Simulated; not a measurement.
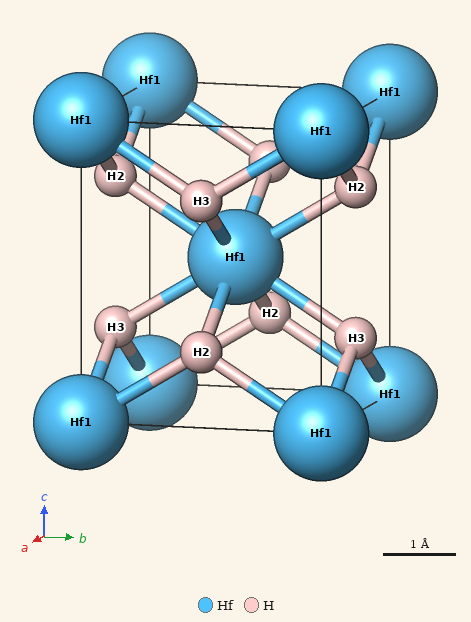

Figure 1. The input geometry (ball-and-stick view of the cell 2 times as large as that of the calculation, set on its symmetry axes, seen slightly off an axis; atoms are numbered from 1 in the order of the input).

**Single-point calculation, with input and output: HfH₂**

The run: single-point calculation of HfH₂ (3 atoms in the cell). Method and program: DFT, revPBE, plane waves, PAW, spin-orbit coupling.

The structure was built on a prototype by a generator; it need not be a known phase. Figures and captions count atoms from 1; the log counts them from 0 in places.

### Input
```yaml
crystal:
  lattice:
    - [-1.7516873138, 1.7516873138, 2.1490212654]
    - [1.7516873138, -1.7516873138, 2.1490212654]
    - [1.7516873138, 1.7516873138, -2.1490212654]
  atoms:
    - { symbol: Hf, position: [0.0, 0.0, 0.0] }
    - { symbol: H, position: [0.75, 0.25, 0.5] }
    - { symbol: H, position: [0.25, 0.75, 0.5] }
basis:
  ecutwfc: 420
  ecutrho_ratio: 4
kpoints:
  mp_grid: { grid: [10, 10, 10] }
hamiltonian:
  xc: revpbe
scf:
  occupations: { method: gaussian, width: 0.05 }
output:
  forces: true
  stress: true
magnetization:
  noncollinear: true
  spin_orbit: true
```

Run on 4 threads of Intel Xeon @ 2.70GHz, 189 GiB of memory available, shared host.

Launch command:
```bash
dft run input.yaml --threads 4 --pin off --max-ram 9216MiB --backend cpu --events-out ev --progress --plain --runs-dir out
```

### Log
```
Engine: dft, x86_64-unknown-linux-gnu
Pseudopotentials: kind: paw_fr
Pseudopotential: Hf, paw_fr, valence charge 26, recommended cutoff 420 eV (normal), Hf.paw#standard-fr
Pseudopotential: H, paw_fr, valence charge 1, recommended cutoff 420 eV (normal), H.paw#standard-fr
Functional definition: revPBE
  parameter kappa = 1.245
  parameter beta = 0.06672455060314922
  exchange = pbe_x(kappa = kappa, mu = beta*pi^2/3)
  correlation = pbe_c(beta = beta)
non-collinear run that drives no moment, with spin-orbit: no starting moment large enough to seed its density (crystal.atoms[].spin), no starting occupations that ask for one, no magnetisation constraint and no magnetic field, so the semilocal B_xc is pinned to zero
Crystal: 3 atoms, lattice volume = 26.376 Å³
Basis set: ecut = 420 eV, 527 PW (Γ), exchange–correlation on 48×48×48 points (8 copies of the dense FFT grid, shifted against one another)
Bands: 36, of which v1, the nominal top of the filled ones, is band 28 counted from 1 (27 counted from 0)
Symmetry: 16 space group operations + 16 with time reversal
Magnetic group: BNS 139.532 (UNI 1192), of the structure as read, at distance tolerance 3.0e-5 Å
k-points: 102 of 1000
Projection manifold: j_resolved (fully-relativistic pseudo-atomic orbitals)
Non-local potential: Hf, projectors of the file, l = 0: 3, l = 1: 4, l = 2: 4, l = 3: 6
Non-local potential: H, projectors of the file, l = 0: 2, l = 1: 2
PAW form: soft (Blöchl's): semilocal exchange-correlation on the pseudo side does not see the compensation charge
PAW frozen core: Hf, regenerated for the run's functional, and the local potential with it (the file was generated under x = pbe(κ = 0.804, μ = 0.2195149727645171), c = pbe(β = 0.06672455060314922))
PAW one-centre angular grid: Hf, 590 points (default); XC on 64 Gauss nodes
PAW one-centre angular grid: H, 110 points (default); XC on 64 Gauss nodes
Initial density: superposition of atomic densities (chi_scale 0.1, normalization cell, long waves kept (reshape's long-wave potential 0.00 eV rms))
Initial wavefunctions: pseudopotential atomic-orbital guess
Functional: x = revpbe(κ = 1.245, μ = 0.2195149727645171), c = pbe(β = 0.06672455060314922)
SCF iter   1: F=—  HF=-15782.816706 eV  |F-HF|=—  |Δ(HF+E_count)|=         —  Δρ=9.69e-2  dr2=2.08e0  dr2_m=0.00e0 (ungated)  ethr=3.10e-3  |M|=0.00e0 ∫|m|=0.00e0 μB  |m|>n=0.0e0 m-floor=0.0e0 τ_xc=0.0e0  β_m=0.30  ⟨swp⟩=5.8  Hψ=7661  notcnv=0  defer=6
preconditioner: auto → Kerker (q_TF=auto, 2.756 Å⁻¹)  [metal: Δε(μ)=0.030 eV  Ē_g=17.471 eV  σ=0.050 eV  W_gap=0.32  n_scr=12 (ndim 8)  ℏωp=36.9 eV  f_vac=0.000  D(μ)=0.79/eV (n_scr^D=8)]
spin=Noncollinear: Kerker preconditioning applied to the charge; magnetization (m_x, m_y, m_z) channels mix plain (no charge-response kernel on spin).
SCF iter   2: F=—  HF=-15782.445644 eV  |F-HF|=—  |Δ(HF+E_count)|=   3.71e-1  Δρ=6.92e-2  dr2=1.12e0  dr2_m=0.00e0 (ungated)  ethr=3.10e-3  |M|=0.00e0 ∫|m|=0.00e0 μB  |m|>n=0.0e0 m-floor=0.0e0 τ_xc=0.0e0  β_m=0.64  ⟨swp⟩=3.0  Hψ=3416  notcnv=0  defer=282
SCF iter   3: F=—  HF=-15782.044661 eV  |F-HF|=—  |Δ(HF+E_count)|=   4.01e-1  Δρ=1.39e-2  dr2=6.10e-2  dr2_m=0.00e0 (ungated)  ethr=3.10e-3  |M|=0.00e0 ∫|m|=0.00e0 μB  |m|>n=0.0e0 m-floor=0.0e0 τ_xc=0.0e0  β_m=0.54  ⟨swp⟩=3.0  Hψ=3711  notcnv=0  defer=280
SCF iter   4: F=—  HF=-15781.991707 eV  |F-HF|=—  |Δ(HF+E_count)|=   5.30e-2  Δρ=7.63e-3  dr2=6.05e-3  dr2_m=0.00e0 (ungated)  ethr=2.18e-4  |M|=0.00e0 ∫|m|=0.00e0 μB  |m|>n=0.0e0 m-floor=0.0e0 τ_xc=0.0e0  β_m=0.77  ⟨swp⟩=2.3  Hψ=3814  notcnv=0  defer=276
SCF iter   5: F=—  HF=-15782.001112 eV  |F-HF|=—  |Δ(HF+E_count)|=   9.40e-3  Δρ=1.85e-3  dr2=8.40e-4  dr2_m=0.00e0 (ungated)  ethr=2.16e-5  |M|=0.00e0 ∫|m|=0.00e0 μB  |m|>n=0.0e0 m-floor=0.0e0 τ_xc=0.0e0  β_m=0.84  ⟨swp⟩=2.0  Hψ=3491  notcnv=0  defer=276
SCF iter   6: F=—  HF=-15782.001028 eV  |F-HF|=—  |Δ(HF+E_count)|=   8.46e-5  Δρ=3.35e-4  dr2=2.34e-5  dr2_m=0.00e0 (ungated)  ethr=3.00e-6  |M|=0.00e0 ∫|m|=0.00e0 μB  |m|>n=0.0e0 m-floor=0.0e0 τ_xc=0.0e0  β_m=0.92  ⟨swp⟩=2.0  Hψ=2719  notcnv=0  defer=276
SCF iter   7: F=—  HF=-15782.001049 eV  |F-HF|=—  |Δ(HF+E_count)|=   2.08e-5  Δρ=1.23e-4  dr2=2.88e-6  dr2_m=0.00e0 (ungated)  ethr=8.35e-8  |M|=0.00e0 ∫|m|=0.00e0 μB  |m|>n=0.0e0 m-floor=0.0e0 τ_xc=0.0e0  β_m=0.96  ⟨swp⟩=2.0  Hψ=3170  notcnv=0  defer=276
SCF iter   8: F=—  HF=-15782.001049 eV  |F-HF|=—  |Δ(HF+E_count)|=   5.64e-7  Δρ=2.42e-5  dr2=1.62e-7  dr2_m=0.00e0 (ungated)  ethr=1.03e-8  |M|=0.00e0 ∫|m|=0.00e0 μB  |m|>n=0.0e0 m-floor=0.0e0 τ_xc=0.0e0  β_m=0.98  ⟨swp⟩=2.9  Hψ=2737  notcnv=0  defer=276
SCF iter   9: F=-15782.001049 eV  HF=-15782.001049 eV  |F-HF|=1.54e-9  |Δ(HF+E_count)|=  1.20e-10  Δρ=4.80e-6  dr2=6.70e-9  dr2_m=0.00e0 (ungated)  ethr=3.57e-10  |M|=0.00e0 ∫|m|=0.00e0 μB  |m|>n=0.0e0 m-floor=0.0e0 τ_xc=0.0e0  ⟨swp⟩=4.2  Hψ=6373  notcnv=0
SCF 1 converged in 9 iterations: F = -15782.001049 eV  dr2 = 6.70e-9
  greatest PAW one-centre occupation: 0.998 electrons in one spin orbital (limit 2), on the Hf atom at site 0 (counted from 0), in its partial waves of l = 0
SCF converged after 9 iterations
Magnetization: |M| = 0.0000 μB,  M = (+0.0000, +0.0000, +0.0000) μB
Absolute magnetization: 0.0000 μB (∫|m|)
  site 0: m = (+0.0000, +0.0000, +0.0000) μB, |m| = 0.0000 μB  (R = 0.85 Å)
  site 1: m = (+0.0000, +0.0000, +0.0000) μB, |m| = 0.0000 μB  (R = 0.85 Å)
  site 2: m = (+0.0000, +0.0000, +0.0000) μB, |m| = 0.0000 μB  (R = 0.85 Å)
Free energy (F): -15782.001049 eV
Harris-Foulkes:  -15782.001049 eV  (|F-HF|=1.54e-9)
Internal energy: -15782.000425 eV  (E = F + TS)
E sigma→0 (E₀):  -15782.000737 eV
Entropy (-TS):   -0.000624 eV (-0.208 meV/atom)
Fermi energy:    18.368585 eV
--- Per-component energies (eV) ---
  E_band       = -2.814644
  E_kinetic    = 452.756098
  E_local      = -5349.658892  (includes V_loc(G=0)·N_el)
  E_nonlocal   = -1244.311074
  E_hartree    = 2501.822261
  E_xc         = -318.856807
  E_vxc        = -290.676878  (∫ρ·V_xc dr)
  E_paw        = -6954.674993  (= ΣΔE_a)
  E_vpaw       = 1425.438473  (= ΣTr[D̂ρ^β])
  E_aug_tail   = -0.002558  (compensation charges beyond the density's cutoff)
  E_ewald      = -4868.945340
  E_core_change = -0.129119  (= ΣΔE_core)
  E_smearing   = -0.000624  (= −TS)
  E_closure    = 0.000000  (closes the sum)
  Σ components = -15782.001049   (vs F -15782.001049, Δ=0.00e0)
--- Forces (eV/Å), atoms counted from 1 ---
  atom   1  Hf     0.00000000     0.00000000     0.00000000
  atom   2  H     -0.00000000    -0.00000000     0.00000000
  atom   3  H      0.00000000     0.00000000     0.00000000
  max |Σ_I F_I| component: 5.42e-20 eV/Å
--- Stress (GPa, compression-positive) ---
        0.631221       0.000000       0.000000
        0.000000       0.631221       0.000000
       -0.000000      -0.000000       1.581157
  P = ⅓ Tr σ = 0.9479 GPa (9.479 kbar)
```

### Key numbers

```json
{"quantity": "outcome", "value": "converged"}
{"quantity": "space group (tolerance 0.01 Å)", "value": "I4/mmm (139)"}
{"quantity": "electrons treated", "value": "28"}
{"quantity": "free energy", "value": "−15782.0010 eV"}
{"quantity": "Fermi energy", "value": "18.369 eV"}
{"quantity": "net moment of the cell", "value": "0.00 μB"}
{"quantity": "integrated absolute moment", "value": "0.00 μB"}
{"quantity": "pressure", "value": "0.95 GPa"}
{"quantity": "largest force (length of the vector)", "value": "under 0.001 eV/Å"}
{"quantity": "wall time", "value": "4.5 s (CPU time 14 s)"}
{"quantity": "peak memory", "value": "0.57 GiB"}
```

Settings chosen away from the usual ones: hamiltonian.xc = "revpbe".
